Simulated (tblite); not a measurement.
**C7H7F3: geometry relaxation (part 1 of 3)**

The run: geometry relaxation of C7H7F3. Method and program: GFN2-xTB geometry optimisation, gas phase (tblite 0.8.0).

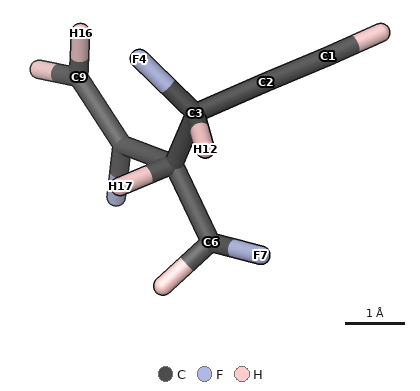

Fig. 1: The input geometry (stick view, seen at a tilt; atoms are numbered from 1 in the order of the input). Bond lengths as drawn: C–C 1.25 to 1.51 Å, C–F 1.31 to 1.36 Å and C–H 1.07 to 1.12 Å.

**Input**
```
{"job": {"kind": "relax", "xc": "GFN2-xTB", "basis": "xTB"}, "charge": 0, "multiplicity": 1}
C      1.680600    -1.860100     1.123300
C      1.016300    -1.472700     0.143300
C      0.250700    -0.985400    -0.949500
F     -0.882500    -1.691600    -1.216600
C     -0.028900     0.391200    -0.407800
C      1.025600     1.402100    -0.614700
F      2.112700     0.911700    -1.250400
C     -1.181600     0.807600     0.282500
C     -2.294800     0.037600     0.483300
F     -1.163100     2.039200     0.737400
H      2.239200    -2.217500     1.957200
H      0.838100    -0.922500    -1.869100
H      0.569800     2.238500    -1.173700
H      1.322400     1.850100     0.359700
H     -3.150400     0.493400     1.039500
H     -2.373900    -0.975000     0.129700
H     -0.586600     0.692400    -1.318800
```

The first line tells a small driver script what to run in tblite; the rest is the geometry in Å.

Launch command:
```bash
OMP_NUM_THREADS=1 python <driver script> task.json out
```

**The program's output**
```
step      E/eV     max force
  0    -886.09990    6.602
  1    -886.20377   17.606
  2    -887.10168    5.650
  3    -887.38608    4.710
  4    -887.71452    1.649
  5    -887.90426    1.463
  6    -887.98868    1.273
  7    -888.08004    0.848
  8    -888.13588    0.829
  9    -888.21220    0.918
 10    -888.26037    0.724
 11    -888.29745    0.438
 12    -888.32498    0.605
 13    -888.35561    0.619
 14    -888.37691    0.395
 15    -888.39141    0.295
 16    -888.40339    0.359
 17    -888.41438    0.381
 18    -888.42407    0.291
 19    -888.43083    0.178
 20    -888.43462    0.143
 21    -888.43745    0.187
 22    -888.44051    0.155
 23    -888.44374    0.168
 24    -888.44735    0.172
 25    -888.45168    0.218
 26    -888.45651    0.238
 27    -888.46070    0.150
 28    -888.46408    0.154
 29    -888.46802    0.175
 30    -888.47384    0.243
 31    -888.48112    0.254
 32    -888.48825    0.246
 33    -888.49385    0.232
 34    -888.49923    0.209
 35    -888.50547    0.221
 36    -888.51091    0.175
 37    -888.51438    0.196
 38    -888.51589    0.201
 39    -888.51901    0.193
 40    -888.52171    0.153
 41    -888.52577    0.090
 42    -888.52686    0.078
 43    -888.52885    0.102
 44    -888.53055    0.099
 45    -888.53233    0.086
 46    -888.53391    0.128
 47    -888.53519    0.107
 48    -888.53645    0.070
 49    -888.53757    0.061
 50    -888.53848    0.080
 51    -888.53931    0.065
 52    -888.53994    0.049
 53    -888.54043    0.047
 54    -888.54083    0.056
 55    -888.54127    0.057
 56    -888.54177    0.073
 57    -888.54241    0.077
 58    -888.54317    0.065
 59    -888.54395    0.072
 60    -888.54466    0.075
 61    -888.54537    0.085
 62    -888.54617    0.083
 63    -888.54709    0.068
 64    -888.54807    0.066
 65    -888.54899    0.066
 66    -888.54985    0.063
 67    -888.55063    0.057
 68    -888.55130    0.052
 69    -888.55192    0.062
 70    -888.55262    0.075
 71    -888.55347    0.074
 72    -888.55434    0.067
 73    -888.55503    0.090
 74    -888.55551    0.065
 75    -888.55591    0.078
 76    -888.55636    0.047
 77    -888.55664    0.041
 78    -888.55683    0.037
 79    -888.55698    0.033
 80    -888.55715    0.040
 81    -888.55733    0.039
 82    -888.55746    0.027
 83    -888.55756    0.028
 84    -888.55765    0.030
 85    -888.55774    0.026
 86    -888.55784    0.020
 87    -888.55790    0.016
 88    -888.55793    0.011
 89    -888.55795    0.011
 90    -888.55797    0.011
 91    -888.55799    0.009
```

**Trajectory as extended XYZ (Å, eV, eV/Å), 29 of the 92 frames kept, from step=0 to step=91**
```
17
Properties=species:S:1:pos:R:3:forces:R:3 step=0 energy=-886.09990
C     1.6806   -1.8601    1.1233   -2.2590   1.1480  -3.2650
C     1.0163   -1.4727    0.1433    3.5040  -3.2840   4.5310
C     0.2507   -0.9854   -0.9495    0.8270  -0.4920   1.1770
F    -0.8825   -1.6916   -1.2166   -0.0850  -0.2740  -0.2460
C    -0.0289    0.3912   -0.4078   -1.0370   0.6640  -5.3350
C     1.0256    1.4021   -0.6147    1.1740   2.0340   1.6580
F     2.1127    0.9117   -1.2504    0.2590   0.1730  -0.2080
C    -1.1816    0.8076    0.2825   -4.5840  -3.0700   3.5500
C    -2.2948    0.0376    0.4833    0.6220   1.9100   0.6630
F    -1.1631    2.0392    0.7374    0.1150   1.5660   0.5200
H     2.2392   -2.2175    1.9572   -0.3230   0.3370  -0.4830
H     0.8381   -0.9225   -1.8691    0.0030  -0.1120  -0.1310
H     0.5698    2.2385   -1.1737    0.7670   0.0250  -0.1930
H     1.3224    1.8501    0.3597    0.4740  -0.2930  -0.2560
H    -3.1504    0.4934    1.0395    0.9220  -0.5980  -0.7560
H    -2.3739   -0.9750    0.1297   -0.0430   0.3410   0.2250
H    -0.5866    0.6924   -1.3188   -0.3370  -0.0750  -1.4500
17
Properties=species:S:1:pos:R:3:forces:R:3 step=3 energy=-887.38608
C     1.6857   -1.8692    1.1348   -1.1520   0.4890  -1.6610
C     1.0437   -1.5356    0.1637    1.2950  -1.2870   1.7980
C     0.2843   -1.0039   -0.9130   -0.2050   0.3060  -0.0230
F    -0.8767   -1.7012   -1.2201    0.4050  -0.1650   0.1100
C    -0.0859    0.4258   -0.5344   -0.3800   0.5460  -1.2270
C     1.0471    1.4469   -0.5874   -0.1580  -0.0300   0.0470
F     2.1213    0.9243   -1.2522    0.0810   0.3200   0.1320
C    -1.1967    0.7799    0.3670   -3.2200  -2.5290   1.1040
C    -2.3541    0.0252    0.5135    3.9220   2.6000  -0.2090
F    -1.1643    2.0659    0.7520   -0.0300   0.1650   0.3320
H     2.2318   -2.2076    1.9452    0.3380  -0.1500   0.4590
H     0.8391   -0.9332   -1.8652    0.1250  -0.3160   0.2510
H     0.6035    2.2475   -1.1794    0.6690   0.5580  -0.1100
H     1.3475    1.8458    0.3741    0.3520  -0.1960   0.2950
H    -3.1369    0.4786    1.0243   -1.1300   0.2780   0.6480
H    -2.3755   -0.9519    0.1426   -0.2220  -0.7820  -0.1250
H    -0.6201    0.7019   -1.4105   -0.6900   0.1920  -1.8220
17
Properties=species:S:1:pos:R:3:forces:R:3 step=6 energy=-887.98868
C     1.6856   -1.8813    1.1407    0.3470  -0.2760   0.5830
C     1.0562   -1.5876    0.1741   -0.5340   0.4960  -0.5280
C     0.2880   -0.9904   -0.8992   -0.0740   0.1070  -0.0520
F    -0.8481   -1.7185   -1.2113    0.1030  -0.2160   0.1130
C    -0.1442    0.4652   -0.6263   -0.0210   0.0180  -0.2080
C     1.0348    1.4592   -0.5839   -0.1840   0.0800  -0.1920
F     2.1277    0.9489   -1.2410   -0.0560   0.0810   0.1480
C    -1.2161    0.7434    0.4037    0.5750   0.6920  -0.9010
C    -2.3174    0.0547    0.5421   -0.7760  -0.5240   0.3640
F    -1.1703    2.0565    0.7786    0.0400  -0.2710   0.3270
H     2.2458   -2.2116    1.9621    0.0580  -0.0700   0.0250
H     0.8518   -0.9603   -1.8444    0.2520  -0.1910   0.1600
H     0.6634    2.2922   -1.1842    0.4500   0.4940   0.1140
H     1.3738    1.8257    0.3969   -0.2050  -0.4470  -0.1310
H    -3.1739    0.4754    1.0456    0.1470  -0.1830   0.1630
H    -2.3867   -0.9513    0.1552   -0.0800   0.2470   0.2180
H    -0.6768    0.7189   -1.5536   -0.0420  -0.0370  -0.2020
17
Properties=species:S:1:pos:R:3:forces:R:3 step=10 energy=-888.26037
C     1.6811   -1.9068    1.1515   -0.3110   0.2150  -0.4100
C     1.0337   -1.5351    0.2084    0.2260   0.2590   0.6370
C     0.2820   -0.9729   -0.9027    0.0740  -0.0010   0.0730
F    -0.8145   -1.7710   -1.1857    0.0280   0.0890  -0.0120
C    -0.1860    0.5040   -0.7421   -0.0580   0.0520  -0.0410
C     1.0033    1.4865   -0.6267    0.1310  -0.0600  -0.0070
F     2.1271    0.9717   -1.2190    0.0410  -0.1210  -0.2630
C    -1.2555    0.7809    0.2906   -0.3640  -0.2570   0.4000
C    -2.3207    0.0504    0.5911    0.2880   0.2990  -0.4290
F    -1.1537    2.0117    0.8571    0.1310   0.1050  -0.1820
H     2.2609   -2.2309    1.9688   -0.1070  -0.0420  -0.1520
H     0.9148   -1.0163   -1.8029    0.0100  -0.0190   0.0060
H     0.7895    2.4238   -1.1575   -0.0910  -0.0720   0.1310
H     1.3267    1.7135    0.3933   -0.3620  -0.1390   0.1610
H    -3.1685    0.4438    1.1211    0.2820   0.0190   0.3730
H    -2.4181   -0.9335    0.1975   -0.0950  -0.2900  -0.1570
H    -0.7085    0.7196   -1.6877    0.1770  -0.0360  -0.1270
17
Properties=species:S:1:pos:R:3:forces:R:3 step=13 energy=-888.35561
C     1.6679   -1.9035    1.1459    0.1540  -0.0140   0.2750
C     1.0161   -1.4425    0.2593   -0.2450   0.1280  -0.2910
C     0.2864   -0.9608   -0.8965   -0.0790   0.2710   0.0080
F    -0.7991   -1.7782   -1.1753    0.1150   0.0940   0.0620
C    -0.1985    0.5169   -0.7770   -0.0260  -0.0020  -0.1160
C     1.0042    1.4844   -0.6455   -0.1270  -0.1290   0.1550
F     2.1258    0.9626   -1.2448   -0.1500   0.0810  -0.0080
C    -1.2773    0.7896    0.2639    0.6140   0.0040  -0.0760
C    -2.3259    0.0543    0.5598   -0.2710  -0.2290   0.1290
F    -1.1291    2.0049    0.8606   -0.0630  -0.0360  -0.1980
H     2.2490   -2.2448    1.9468    0.0170  -0.0700   0.0890
H     0.9414   -1.0379   -1.7840   -0.0780   0.0370   0.1390
H     0.8201    2.4596   -1.1243   -0.1050  -0.2780   0.0880
H     1.2516    1.6449    0.4067    0.0930  -0.0530   0.0600
H    -3.1099    0.4288    1.2006    0.2460  -0.0520   0.0970
H    -2.4421   -0.9506    0.1934   -0.0350   0.1890  -0.1450
H    -0.6868    0.7116   -1.7346   -0.0600   0.0580  -0.2680
17
Properties=species:S:1:pos:R:3:forces:R:3 step=16 energy=-888.40339
C     1.6609   -1.8912    1.1500   -0.0470   0.1320   0.0210
C     1.0009   -1.3943    0.2829    0.0680  -0.0960   0.0550
C     0.2833   -0.9318   -0.8907    0.0210  -0.1390   0.0060
F    -0.7815   -1.7713   -1.1635   -0.1010  -0.0210   0.0330
C    -0.2114    0.5270   -0.8145   -0.0100  -0.0290  -0.0600
C     0.9931    1.4699   -0.6382   -0.0430   0.0170   0.0140
F     2.1095    0.9665   -1.2598   -0.0440   0.0180   0.0750
C    -1.2562    0.7755    0.2544   -0.2770   0.0000  -0.1940
C    -2.3234    0.0511    0.5525    0.3370   0.0320   0.1210
F    -1.1217    1.9995    0.8376    0.0090  -0.0720  -0.0730
H     2.2422   -2.2593    1.9437   -0.0700   0.0090  -0.0070
H     0.9476   -1.0429   -1.7605    0.0630   0.0910  -0.0100
H     0.8207    2.4480   -1.0967   -0.1540   0.0160   0.0610
H     1.2262    1.6028    0.4232    0.1560  -0.1050  -0.0450
H    -3.0533    0.4169    1.2560    0.1320  -0.0350   0.0210
H    -2.4603   -0.9432    0.1707   -0.0420   0.1210  -0.1160
H    -0.6830    0.7161   -1.7919    0.0030   0.0620   0.0970
17
Properties=species:S:1:pos:R:3:forces:R:3 step=20 energy=-888.43462
C     1.6514   -1.8617    1.1658    0.0100  -0.0080   0.0860
C     0.9919   -1.3685    0.2987   -0.0540  -0.0630  -0.1170
C     0.2807   -0.9306   -0.8885   -0.0290  -0.0010  -0.0350
F    -0.7840   -1.7731   -1.1495    0.0140  -0.0610  -0.0340
C    -0.2197    0.5262   -0.8452    0.0000   0.0080   0.0380
C     0.9790    1.4612   -0.6325    0.0450   0.0050  -0.0230
F     2.0937    0.9724   -1.2632    0.0540   0.0480  -0.0830
C    -1.2664    0.7807    0.2083    0.0660   0.0630   0.0640
C    -2.2910    0.0383    0.5683   -0.1160  -0.0350  -0.0290
F    -1.1118    1.9898    0.8100    0.0210   0.1070   0.0080
H     2.2250   -2.2677    1.9441   -0.0220   0.0540   0.0790
H     0.9637   -1.0342   -1.7451   -0.0250  -0.0470  -0.0350
H     0.7925    2.4487   -1.0614   -0.0500   0.0700   0.0780
H     1.2304    1.5486    0.4283    0.0350  -0.0330   0.0040
H    -2.9825    0.4002    1.3068    0.0150  -0.0280   0.0750
H    -2.4819   -0.9200    0.1323    0.0020  -0.0630  -0.0260
H    -0.6773    0.7287   -1.8220    0.0350  -0.0160  -0.0490
17
Properties=species:S:1:pos:R:3:forces:R:3 step=23 energy=-888.44374
C     1.6448   -1.8502    1.1765   -0.0240  -0.0220   0.0250
C     0.9901   -1.3837    0.2904   -0.0280  -0.0070  -0.0350
C     0.2770   -0.9370   -0.8932    0.0000   0.0250  -0.0110
F    -0.7867   -1.7825   -1.1537    0.0320   0.0040  -0.0490
C    -0.2198    0.5253   -0.8448    0.0360  -0.0050  -0.0250
C     0.9837    1.4611   -0.6328   -0.0470  -0.0180   0.0170
F     2.0978    0.9829   -1.2771   -0.0860   0.1270  -0.0690
C    -1.2685    0.7876    0.2102    0.0970  -0.0340  -0.0420
C    -2.2903    0.0349    0.5676    0.0080   0.0730  -0.0200
F    -1.1075    2.0046    0.8020   -0.0520  -0.0960  -0.0010
H     2.2150   -2.2578    1.9574   -0.0350   0.0730   0.0540
H     0.9615   -1.0361   -1.7509   -0.0650  -0.0440  -0.0150
H     0.7715    2.4566   -1.0405    0.0770  -0.0530   0.0780
H     1.2443    1.5339    0.4283    0.0210  -0.0290  -0.0370
H    -2.9649    0.3917    1.3261   -0.0240  -0.0750  -0.0020
H    -2.4848   -0.9220    0.1174    0.0520   0.1120   0.0860
H    -0.6696    0.7300   -1.8279    0.0370  -0.0300   0.0440
17
Properties=species:S:1:pos:R:3:forces:R:3 step=26 energy=-888.45651
C     1.6268   -1.8355    1.1941   -0.1270   0.0340  -0.1500
C     0.9842   -1.4062    0.2779    0.0990   0.0540   0.2100
C     0.2723   -0.9439   -0.9019    0.0710  -0.1050   0.0150
F    -0.7848   -1.7967   -1.1679   -0.0640   0.0820  -0.0280
C    -0.2158    0.5228   -0.8522    0.0180  -0.0670   0.0110
C     0.9829    1.4583   -0.6307    0.0210   0.0060   0.0320
F     2.0894    1.0225   -1.3132   -0.0590   0.0420  -0.1090
C    -1.2596    0.7915    0.2045   -0.1460  -0.0740   0.0040
C    -2.2853    0.0432    0.5659    0.1250   0.0370   0.0560
F    -1.1075    2.0101    0.7922    0.0500  -0.0670   0.0240
H     2.1925   -2.2294    1.9878   -0.0760   0.0820  -0.0160
H     0.9499   -1.0487   -1.7617    0.0310   0.0130  -0.0520
H     0.7562    2.4657   -0.9930    0.0270   0.0080   0.0250
H     1.2677    1.5001    0.4244    0.0040  -0.0620   0.0300
H    -2.9406    0.3653    1.3582    0.0000   0.0220  -0.1140
H    -2.4813   -0.9075    0.1097    0.0430  -0.0030   0.0420
H    -0.6536    0.7276   -1.8389   -0.0150  -0.0030   0.0200
17
Properties=species:S:1:pos:R:3:forces:R:3 step=29 energy=-888.46802
C     1.6015   -1.8223    1.2075    0.0360  -0.0400   0.0760
C     0.9754   -1.3999    0.2810   -0.0860   0.0750  -0.1070
C     0.2749   -0.9569   -0.9099   -0.0390   0.1000  -0.0540
F    -0.7892   -1.7990   -1.1827   -0.0250   0.0520   0.0260
C    -0.2105    0.5139   -0.8618   -0.0270   0.0590  -0.0180
C     0.9824    1.4541   -0.6270    0.0160  -0.0160  -0.0170
F     2.0699    1.0664   -1.3658   -0.0200  -0.0200  -0.0400
C    -1.2586    0.7923    0.1891    0.0970   0.0020   0.0520
C    -2.2720    0.0457    0.5713   -0.0060  -0.1710   0.0370
F    -1.0966    2.0037    0.7856    0.0940   0.0290   0.0310
H     2.1587   -2.1923    2.0148   -0.0200   0.0290   0.0660
H     0.9474   -1.0615   -1.7746    0.0700   0.0050   0.0220
H     0.7468    2.4770   -0.9365   -0.0540  -0.0060   0.0380
H     1.2841    1.4473    0.4245    0.0790  -0.0680  -0.0050
H    -2.9085    0.3424    1.3833   -0.0800   0.1380  -0.0540
H    -2.4750   -0.8949    0.1067    0.0100  -0.1680  -0.0160
H    -0.6370    0.7233   -1.8504   -0.0450   0.0000  -0.0370
17
Properties=species:S:1:pos:R:3:forces:R:3 step=32 energy=-888.48825
C     1.5621   -1.8115    1.2223    0.0470   0.0580   0.1050
C     0.9629   -1.3972    0.2738   -0.0820  -0.0440  -0.1340
C     0.2770   -0.9660   -0.9314   -0.0530   0.1580   0.0170
F    -0.8080   -1.7813   -1.2068    0.0940  -0.0300   0.0210
C    -0.2017    0.5060   -0.8639    0.0300   0.0970  -0.0530
C     0.9904    1.4467   -0.6211   -0.0260  -0.0050  -0.0930
F     2.0345    1.1292   -1.4530   -0.0100  -0.0540   0.0980
C    -1.2429    0.7807    0.1970    0.1800  -0.0310  -0.0110
C    -2.2456    0.0235    0.5890   -0.0830  -0.0060  -0.0920
F    -1.0654    1.9952    0.7881   -0.0390  -0.0810   0.0280
H     2.1027   -2.1202    2.0683   -0.0570  -0.0160  -0.0200
H     0.9506   -1.0744   -1.7993   -0.0070   0.0110   0.1360
H     0.7226    2.4819   -0.8578   -0.0390  -0.0200   0.0860
H     1.3392    1.3775    0.4190    0.0850  -0.0690  -0.2200
H    -2.9061    0.3468    1.3719   -0.0230   0.0310   0.0050
H    -2.4496   -0.9146    0.1131    0.0220  -0.0720   0.0800
H    -0.6289    0.7171   -1.8542   -0.0410   0.0720   0.0470
17
Properties=species:S:1:pos:R:3:forces:R:3 step=36 energy=-888.51091
C     1.5191   -1.7756    1.2433   -0.0590   0.1220  -0.0340
C     0.9412   -1.3999    0.2642    0.0320   0.0350   0.1480
C     0.2744   -0.9554   -0.9459    0.0430  -0.1410   0.0110
F    -0.8066   -1.7720   -1.2269   -0.0150  -0.0330  -0.0420
C    -0.1937    0.5121   -0.8800   -0.0490  -0.0690   0.0630
C     0.9957    1.4420   -0.6342    0.0500  -0.0140   0.0140
F     2.0003    1.1834   -1.5277    0.0180   0.0510  -0.0850
C    -1.2143    0.7583    0.2014   -0.1720   0.0160   0.0250
C    -2.2286    0.0090    0.5875    0.0230   0.0400  -0.0320
F    -1.0418    1.9677    0.8011   -0.0450   0.0120   0.0620
H     2.0319   -2.0558    2.1154   -0.0300  -0.0620  -0.0300
H     0.9591   -1.0839   -1.7953    0.0680   0.0640  -0.0460
H     0.6985    2.4895   -0.7577    0.1000  -0.0580  -0.0370
H     1.4085    1.2825    0.3680    0.0280   0.0070  -0.0280
H    -2.8937    0.3503    1.3633    0.0750  -0.0410  -0.0360
H    -2.4227   -0.9452    0.1395   -0.0180  -0.0050   0.0310
H    -0.6337    0.7323   -1.8609   -0.0510   0.0770   0.0160
17
Properties=species:S:1:pos:R:3:forces:R:3 step=39 energy=-888.51901
C     1.4908   -1.7412    1.2618    0.0190   0.0080   0.1100
C     0.9244   -1.3868    0.2710   -0.0520   0.0160  -0.0630
C     0.2762   -0.9629   -0.9537   -0.0580   0.1200  -0.0550
F    -0.8048   -1.7755   -1.2431    0.0430  -0.0490  -0.0400
C    -0.1937    0.5087   -0.8875    0.0040   0.0650  -0.0340
C     1.0022    1.4360   -0.6421    0.0330  -0.0820  -0.0130
F     1.9799    1.2235   -1.5819   -0.1020   0.0680   0.0030
C    -1.2144    0.7545    0.1946    0.1120   0.0540  -0.0030
C    -2.2209    0.0031    0.5825   -0.0400  -0.1110   0.0510
F    -1.0339    1.9522    0.8141   -0.0480   0.0570   0.0160
H     1.9864   -2.0279    2.1387    0.0230  -0.0510   0.0620
H     0.9732   -1.0843   -1.7961    0.0150   0.0290   0.0020
H     0.7000    2.4895   -0.6987    0.1200  -0.1310  -0.0750
H     1.4451    1.2199    0.3354    0.0650   0.0520   0.0020
H    -2.8668    0.3403    1.3691   -0.0780   0.0180   0.0880
H    -2.4134   -0.9580    0.1550   -0.0410  -0.0520  -0.0750
H    -0.6365    0.7482   -1.8640   -0.0150  -0.0110   0.0250
17
Properties=species:S:1:pos:R:3:forces:R:3 step=42 energy=-888.52686
C     1.4744   -1.7165    1.2782   -0.0510  -0.0170  -0.0310
C     0.9149   -1.3850    0.2731    0.0100   0.0030   0.0230
C     0.2739   -0.9599   -0.9608    0.0220   0.0170   0.0410
F    -0.7987   -1.7814   -1.2589    0.0620   0.0040  -0.0350
C    -0.1951    0.5103   -0.8890    0.0190   0.0120   0.0350
C     1.0103    1.4229   -0.6454    0.0360   0.0590  -0.0070
F     1.9631    1.2494   -1.6153   -0.0260  -0.0690  -0.0240
C    -1.2105    0.7520    0.2001   -0.0370  -0.0430   0.0270
C    -2.2168   -0.0068    0.5850    0.0230   0.0090   0.0590
F    -1.0395    1.9508    0.8228   -0.0230  -0.0140  -0.0340
H     1.9643   -2.0210    2.1560   -0.0330   0.0180  -0.0280
H     0.9812   -1.0757   -1.7976   -0.0270   0.0240   0.0400
H     0.7122    2.4739   -0.6815    0.0170   0.0350  -0.0090
H     1.4795    1.1989    0.3197    0.0190  -0.0100  -0.0640
H    -2.8635    0.3369    1.3726   -0.0230  -0.0500   0.0130
H    -2.4115   -0.9697    0.1563   -0.0060   0.0420  -0.0340
H    -0.6446    0.7602   -1.8602    0.0170  -0.0200   0.0300
```

The GFN2-xTB geometry optimisation behind this (17 atoms in its input) took 2.1 s of wall time on one thread of Intel Xeon Platinum 8488C. The host was shared, so the time is rough.
